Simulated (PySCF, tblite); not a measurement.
# C₃H₃B₂BrF₄: geometry, infrared bands and NMR shifts

Wanted: the infrared bands and NMR shifts of C₃H₃B₂BrF₄ (`FB(Br)CBC(F)=C(F)F`), by calculation.

The runs use tblite 0.8.0 and PySCF 2.14.0, with density-fitted response routines of our own; the level of theory stands in each step. All values are computed, except where a source is named. Atoms are numbered from 0 throughout.

**1. The starting structure**

13 atoms, charge 0, multiplicity 1; geometry from: force field or distance geometry start.

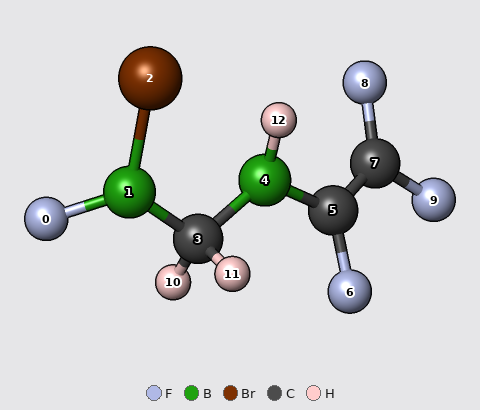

The starting geometry (fluorine light blue, boron green, bromine brown, carbon dark grey, hydrogen pink), atoms numbered.

**2. Geometry optimisation with GFN2-xTB**

What the job is given:

```
{"job": {"kind": "relax", "xc": "GFN2-xTB", "basis": "xTB"}, "charge": 0, "multiplicity": 1}
F      3.552000     0.810900    -0.816600
B      2.548800     0.051000    -0.069700
Br     2.721200    -1.961000     0.082100
C      1.127500     0.734300     0.075000
B     -0.075700    -0.273700    -0.173700
C     -1.558100     0.186600    -0.236700
F     -1.848500     1.397600     0.327700
C     -2.529200    -0.510100    -0.785200
F     -2.377800    -1.714900    -1.376600
F     -3.780400     0.037400    -0.742900
H      1.062100     1.663000    -0.486300
H      1.034200     0.988000     1.168800
H      0.119600    -1.408600     0.155100
```

Launch:

```bash
> OMP_NUM_THREADS=1 python probes_run.py task.json out
```

One launch serves the whole session: the jobs run in the order shown.

The log of the run:

```text
step      E/eV     max force
  0    -909.77886    3.637
  1    -910.22848    2.301
  2    -910.38458    5.362
  3    -910.60660    1.025
  4    -910.68143    0.676
  5    -910.72508    0.556
  6    -910.74228    0.508
  7    -910.78215    0.328
  8    -910.79228    0.349
  9    -910.81156    0.289
 10    -910.82475    0.323
 11    -910.83887    0.300
 12    -910.84820    0.253
 13    -910.85544    0.185
 14    -910.86141    0.218
 15    -910.86829    0.231
 16    -910.87465    0.190
 17    -910.87847    0.139
 18    -910.88073    0.127
 19    -910.88315    0.139
 20    -910.88652    0.212
 21    -910.89058    0.205
 22    -910.89441    0.168
 23    -910.89830    0.183
 24    -910.90358    0.236
 25    -910.91043    0.293
 26    -910.91637    0.207
 27    -910.91992    0.138
 28    -910.92253    0.156
 29    -910.92566    0.227
 30    -910.92983    0.274
 31    -910.93379    0.197
 32    -910.93638    0.129
 33    -910.93825    0.125
 34    -910.94054    0.208
 35    -910.94432    0.288
 36    -910.95043    0.278
 37    -910.95515    0.154
 38    -910.95745    0.132
 39    -910.95962    0.135
 40    -910.96183    0.174
 41    -910.96417    0.149
 42    -910.96583    0.111
 43    -910.96713    0.111
 44    -910.96867    0.125
 45    -910.97048    0.119
 46    -910.97212    0.091
 47    -910.97332    0.110
 48    -910.97438    0.121
 49    -910.97581    0.119
 50    -910.97778    0.112
 51    -910.97965    0.097
 52    -910.98054    0.094
 53    -910.98109    0.076
 54    -910.98139    0.055
 55    -910.98191    0.037
 56    -910.98219    0.040
 57    -910.98251    0.041
 58    -910.98276    0.038
 59    -910.98315    0.044
 60    -910.98371    0.044
 61    -910.98436    0.052
 62    -910.98494    0.069
 63    -910.98552    0.070
 64    -910.98634    0.069
 65    -910.98761    0.075
 66    -910.98922    0.073
 67    -910.99038    0.067
 68    -910.99085    0.048
 69    -910.99108    0.040
 70    -910.99128    0.031
 71    -910.99155    0.027
 72    -910.99171    0.030
 73    -910.99194    0.039
 74    -910.99229    0.048
 75    -910.99286    0.052
 76    -910.99353    0.063
 77    -910.99422    0.065
 78    -910.99492    0.071
 79    -910.99569    0.065
 80    -910.99653    0.072
 81    -910.99742    0.079
 82    -910.99837    0.108
 83    -910.99960    0.135
 84    -911.00003    0.268
 85    -911.00299    0.120
 86    -911.00593    0.103
 87    -911.01073    0.300
 88    -911.01367    0.182
 89    -911.01684    0.078
 90    -911.01069    0.544
 91    -911.02031    0.068
 92    -911.02160    0.063
 93    -911.01978    0.262
 94    -911.02310    0.095
 95    -911.02344    0.046
 96    -911.02400    0.092
 97    -911.02452    0.086
 98    -911.02542    0.071
 99    -911.02596    0.081
100    -911.02660    0.069
101    -911.02727    0.051
102    -911.02769    0.066
103    -911.02817    0.054
104    -911.02856    0.044
105    -911.02905    0.048
106    -911.02926    0.043
107    -911.02955    0.038
108    -911.02979    0.040
109    -911.03005    0.039
110    -911.03037    0.043
111    -911.03076    0.045
112    -911.03100    0.041
113    -911.03123    0.034
114    -911.03154    0.040
115    -911.03180    0.041
116    -911.03199    0.036
117    -911.03212    0.027
118    -911.03221    0.021
119    -911.03231    0.023
120    -911.03246    0.027
121    -911.03259    0.031
122    -911.03271    0.029
123    -911.03282    0.027
124    -911.03293    0.023
125    -911.03303    0.028
126    -911.03314    0.026
127    -911.03324    0.031
128    -911.03332    0.029
129    -911.03340    0.028
130    -911.03347    0.023
131    -911.03353    0.021
132    -911.03357    0.019
133    -911.03362    0.023
134    -911.03369    0.034
135    -911.03382    0.044
136    -911.03409    0.055
137    -911.03457    0.061
138    -911.03505    0.084
139    -911.03574    0.059
140    -911.03613    0.047
141    -911.03635    0.029
142    -911.03640    0.060
143    -911.03648    0.014
144    -911.03651    0.017
145    -911.03654    0.017
146    -911.03656    0.014
147    -911.03657    0.006
```

Hardware: 1 thread of Arm Neoverse N1, shared host.

Step by step: (not every step is listed)

| step | energy from step 0 (eV) | largest force (eV/Å) |
| --- | --- | --- |
| 0 | 0.0000 | 3.6373 |
| 1 | -0.4496 | 2.3010 |
| 2 | -0.6057 | 5.3624 |
| 3 | -0.8277 | 1.0253 |
| 4 | -0.9026 | 0.6762 |
| 5 | -0.9462 | 0.5563 |
| 6 | -0.9634 | 0.5082 |
| 7 | -1.0033 | 0.3280 |
| 8 | -1.0134 | 0.3493 |
| 21 | -1.1117 | 0.2052 |
| 34 | -1.1617 | 0.2084 |
| 47 | -1.1945 | 0.1097 |
| 60 | -1.2048 | 0.0439 |
| 73 | -1.2131 | 0.0391 |
| 86 | -1.2271 | 0.1030 |
| 99 | -1.2471 | 0.0810 |
| 112 | -1.2521 | 0.0412 |
| 125 | -1.2542 | 0.0285 |
| 138 | -1.2562 | 0.0837 |
| 142 | -1.2575 | 0.0595 |
| 143 | -1.2576 | 0.0143 |
| 144 | -1.2577 | 0.0171 |
| 145 | -1.2577 | 0.0169 |
| 146 | -1.2577 | 0.0144 |
| 147 | -1.2577 | 0.0065 |

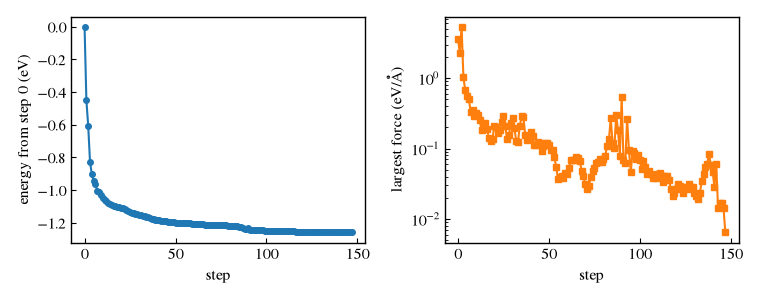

Energy and largest force along the relaxation.

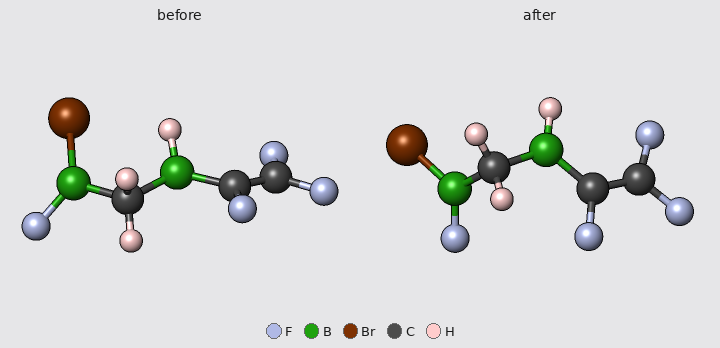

Before and after, at one scale.

Close pairs (by a distance rule), those that changed most:

| bond | before (Å) | after (Å) | change (Å) |
| --- | --- | --- | --- |
| B1–Br2 | 2.025 | 1.875 | -0.150 |
| F0–B1 | 1.463 | 1.314 | -0.150 |
| C7–F9 | 1.366 | 1.318 | -0.049 |
| C3–H11 | 1.127 | 1.091 | -0.036 |
| C7–F8 | 1.351 | 1.319 | -0.032 |
| B4–H12 | 1.198 | 1.166 | -0.031 |
| C5–C7 | 1.315 | 1.341 | +0.026 |
| C3–B4 | 1.589 | 1.573 | -0.016 |

The end geometry stands in the next job.

**3. Infrared spectrum with GFN2-xTB**

What the job is given:

```
{"job": {"kind": "ir", "xc": "GFN2-xTB", "basis": "xTB"}, "charge": 0, "multiplicity": 1}
F      2.286977     0.930828    -1.485352
B      2.220210     0.181043    -0.408778
Br     3.477697    -1.204286    -0.288379
C      1.101784     0.424967     0.680886
B     -0.161493    -0.424933     0.285633
C     -1.302427     0.255958    -0.502346
F     -1.217352     1.577750    -0.798983
C     -2.417823    -0.352768    -0.929846
F     -2.667959    -1.632324    -0.730379
F     -3.408299     0.204922    -1.596698
H      0.860531     1.488791     0.706681
H      1.473667     0.112380     1.657436
H     -0.249903    -1.561842     0.531147
```

The log of the run:

```text
mode    cm-1     km/mol
  1      18.8      1.53
  2      25.7      1.40
  3      35.4      0.51
  4     102.8      0.29
  5     121.2      0.44
  6     181.1      3.16
  7     213.1      5.73
  8     270.7      2.21
  9     309.3     17.68
 10     339.4     16.65
 11     375.1     21.65
 12     450.3     27.60
 13     480.7     13.05
 14     525.2     11.53
 15     534.5     12.45
 16     545.8     10.79
 17     706.6     37.64
 18     721.6     44.27
 19     838.1     18.07
 20     940.0     81.70
 21     971.5    120.25
 22     998.3    397.17
 23    1060.7    211.75
 24    1106.4    192.34
 25    1131.5     65.04
 26    1214.0    234.11
 27    1249.1    208.28
 28    1262.5    371.18
 29    1446.9      6.15
 30    1670.9    502.71
 31    2690.0     54.91
 32    2986.8     13.33
 33    2993.8     12.54
```

Which atoms move in the most intense modes:

| cm⁻¹ | km/mol | atoms |
| --- | --- | --- |
| 972 | 120.2 | B1 31 %, C3 25 %, B4 20 %, H10 14 % |
| 998 | 397.2 | C5 23 %, F9 17 %, H12 15 % |
| 1061 | 211.8 | H11 42 %, C3 16 %, H10 15 %, B1 10 % |
| 1106 | 192.3 | H10 40 %, H11 19 % |
| 1214 | 234.1 | C7 67 %, F8 14 %, F9 12 % |
| 1249 | 208.3 | C5 46 %, B4 32 % |
| 1262 | 371.2 | B1 68 %, F0 25 % |
| 1671 | 502.7 | C7 58 %, C5 38 % |

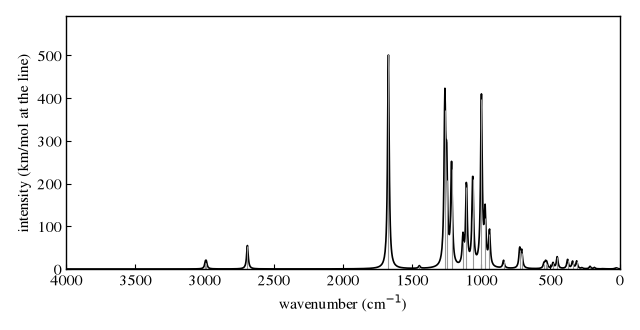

The infrared spectrum from these modes, unscaled. Lines are broadened to a width of 14 cm⁻¹ (Lorentzian).

**4. Nuclear shieldings: PBE0/pcSseg-1**

The job, as its differences from that of step 3:

```diff
@@ -1,2 +1,2 @@
-{"job": {"kind": "ir", "xc": "GFN2-xTB", "basis": "xTB"}, "charge": 0, "multiplicity": 1}
+{"job": {"kind": "nmr", "xc": "PBE0", "basis": "pcSseg-1"}, "charge": 0, "multiplicity": 1}
 F      2.286977     0.930828    -1.485352
```

With the program's defaults for keys left out, this is: GIAO PBE0/pcSseg-1 NMR shielding, non-relativistic, gas phase.

The log of the run:

```text
coarse grid: 61848 points
cycle   1  E = -3138.0512934471  dE =  2.968e-01  |g| = 1.137e+00  |ddm| = 3.462e+00
cycle   2  E = -3137.8182487607  dE =  2.330e-01  |g| = 1.528e+00  |ddm| = 1.476e+00
cycle   3  E = -3138.2073022254  dE = -3.891e-01  |g| = 2.464e-01  |ddm| = 1.083e+00
cycle   4  E = -3138.2169824336  dE = -9.680e-03  |g| = 9.789e-02  |ddm| = 2.395e-01
cycle   5  E = -3138.2187609026  dE = -1.778e-03  |g| = 2.853e-02  |ddm| = 8.928e-02
cycle   6  E = -3138.2188869219  dE = -1.260e-04  |g| = 7.335e-03  |ddm| = 2.291e-02
cycle   7  E = -3138.2188991207  dE = -1.220e-05  |g| = 1.812e-03  |ddm| = 7.289e-03
cycle   8  E = -3138.2188996741  dE = -5.534e-07  |g| = 6.136e-04  |ddm| = 1.578e-03
final grid: 131648 points
cycle   9  E = -3138.2189275543  dE =  4.129e-08  |g| = 8.891e-04  |ddm| = 1.674e-03
cycle  10  E = -3138.2189272918  dE =  2.625e-07  |g| = 1.407e-03  |ddm| = 1.570e-03
cycle  11  E = -3138.2189277194  dE = -4.276e-07  |g| = 1.168e-04  |ddm| = 1.004e-03
cycle  12  E = -3138.2189277220  dE = -2.628e-09  |g| = 1.829e-05  |ddm| = 1.011e-04
cycle  13  E = -3138.2189277220  dE = -5.866e-11  |g| = 4.716e-06  |ddm| = 1.702e-05
converged SCF energy = -3138.2189277220

GIAO shielding tensors (ppm)
atom      isotropic    diamagn.    paramagn.     s11        s22        s33       span
  0 F      161.704     466.448    -304.744     -1.512    100.512    386.112    387.624
  1 B       51.929     190.089    -138.160      8.801     71.039     75.948     67.148
  2 Br    2241.560    3123.850    -882.290   1643.174   2398.458   2683.050   1039.875
  3 C      151.726     258.748    -107.022     96.801    154.160    204.218    107.417
  4 B       35.301     192.471    -157.170    -25.550      7.119    124.335    149.886
  5 C       39.939     254.598    -214.659      5.770     30.003     84.044     78.274
  6 F      372.874     473.250    -100.375    291.406    362.685    464.532    173.126
  7 C        8.980     249.874    -240.894    -62.546     36.852     52.634    115.180
  8 F      258.602     472.825    -214.223    219.686    261.085    295.035     75.348
  9 F      240.694     468.582    -227.888    180.650    256.475    284.956    104.306
 10 H       28.772      32.366      -3.594     24.739     28.401     33.177      8.437
 11 H       29.192      30.561      -1.369     25.394     29.155     33.028      7.634
 12 H       24.745      31.069      -6.324     19.198     25.409     29.626     10.428
```

It took 71 s on 1 thread of Arm Neoverse N1, shared host; peak memory 1 GiB.

The references, computed at this level on geometries of the same kind, shield at (ppm): 1H TMS 31.72, 13C TMS 186.9, 19F CFCl3 170.9, 11B BF3·OEt2 100.1, 79Br HBr 2622. Their shielding less the atom's gives the shift. The references are single molecules in the gas phase, so shifts against H2O, NH3, PH3, H3PO4 or CFCl3 are not on the usual liquid scales and can be off by tens of ppm. Atoms listed in one row are averaged.

| atoms | environment | σ (ppm) | δ (ppm) | δ scaled to CDCl3 |
| --- | --- | --- | --- | --- |
| C7 | fully substituted alkene carbon | 9.0 | 177.9 | 171.8 |
| C5 | fully substituted alkene carbon | 39.9 | 147.0 | 141.5 |
| C3 | sp3 CH2 bonded to 2 B | 151.7 | 35.2 | 32.4 |
| H12 | hydrogen on a boron bonded to 2 C | 24.74 | 6.97 | – |
| H10, H11 | hydrogen on an sp3 CH2 bonded to 2 B | 28.98 | 2.73 | 2.68 |
| F0 | fluorine bonded to B | 161.7 | 9.2 | – |
| F9 | vinylic fluorine | 240.7 | -69.7 | – |
| F8 | vinylic fluorine | 258.6 | -87.7 | – |
| F6 | vinylic fluorine | 372.9 | -201.9 | – |
| B4 | boron bonded to 2 C, H | 35.3 | 64.8 | – |
| B1 | boron bonded to C, Br, F | 51.9 | 48.1 | – |
| Br2 | bromine bonded to B | 2242 | 380 | – |

The scaled column applies a straight-line fit of computed shieldings to shifts measured in CDCl3, with any fitted terms for Cl, Br or S neighbours, and one for carbons that bear F (root-mean-square error 0.16 ppm for H, 1.9 ppm for C).

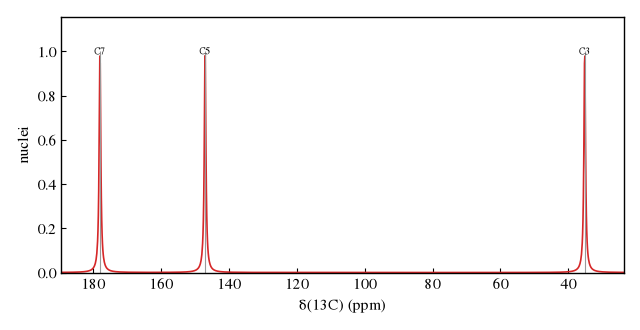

13C lines at the computed shifts, without couplings. Lines are broadened to a width of 0.57 ppm (Lorentzian).

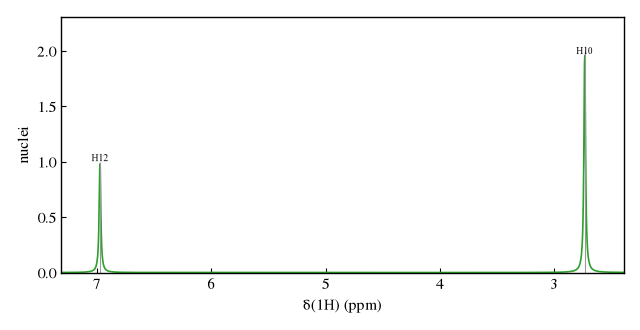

1H lines at the computed shifts, without couplings. Lines are broadened to a width of 0.02 ppm (Lorentzian).

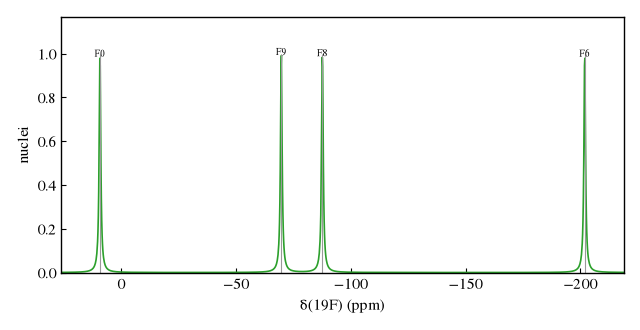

19F lines at the computed shifts, without couplings. Lines are broadened to a width of 0.84 ppm (Lorentzian).

The run also stored atomic charges by several schemes (e):

| atoms | Mulliken | IAO | Hirshfeld | ESP fit |
| --- | --- | --- | --- | --- |
| F0 | -0.25 | -0.29 | -0.12 | -0.18 |
| B1 | 0.61 | 0.41 | 0.23 | 0.32 |
| Br2 | -0.21 | -0.02 | -0.05 | -0.11 |
| C3 | -0.64 | -0.57 | -0.22 | -0.29 |
| B4 | 0.29 | 0.13 | 0.13 | 0.23 |
| C5 | -0.06 | 0.06 | -0.03 | -0.07 |
| F6 | -0.29 | -0.27 | -0.09 | -0.16 |
| C7 | 0.61 | 0.58 | 0.19 | 0.40 |
| F8 | -0.21 | -0.22 | -0.04 | -0.13 |
| F9 | -0.21 | -0.21 | -0.05 | -0.11 |

IAO charges:

F0 -0.29; B1 0.41; Br2 -0.02; C3 -0.57; B4 0.13; C5 0.06; F6 -0.27; C7 0.58; F8 -0.22; F9 -0.21; H10 0.18; H11 0.19; H12 0.03

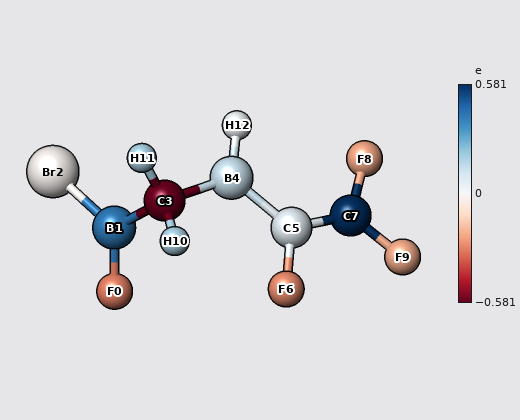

IAO charges, as colours on the atoms.

Mayer bond orders: F0–B1 1.16, B1–Br2 1.11, B1–C3 0.98, C3–B4 0.99, B4–C5 1.02, C5–F6 0.89, C5–C7 1.64, C7–F8 1.03, C7–F9 1.05.

**5. Outcome**

| quantity | value |
| --- | --- |
| strongest single infrared mode (GFN2-xTB) | 1671 cm⁻¹, 503 km/mol |
| zero-point energy (GFN2-xTB) | 40.8 kcal/mol |
| 13C shifts against TMS (PBE0/pcSseg-1) | 177.9, 147.0, 35.2 ppm |
| 1H shifts against TMS (PBE0/pcSseg-1, means over atoms taken as alike) | 6.97, 2.73 ppm |
| 19F shifts against CFCl3 (PBE0/pcSseg-1) | 9.2, -69.7, -87.7, -201.9 ppm |
| 11B shifts against BF3·OEt2 (PBE0/pcSseg-1) | 64.8, 48.1 ppm |
| 79Br shifts against HBr (PBE0/pcSseg-1) | 380 ppm |

In words: The optimisation took 147 steps and gained 1.258 eV; among the close pairs (by a distance rule), B1–Br2 changed most, from 2.025 to 1.875 Å. No mode is imaginary among the 33: a minimum at this level. The strongest single mode, at 1671 cm⁻¹, moves mainly C7 and C5. Unscaled tight-binding wavenumbers are off by several per cent, some by more. Its intensities can rank the bands wrongly. At PBE0/pcSseg-1: The widest tensor belongs to Br2: span 1040 ppm, with a paramagnetic part of -882 ppm. Spin-orbit coupling is left out, which matters for shieldings and couplings at and beside the heavy atoms.
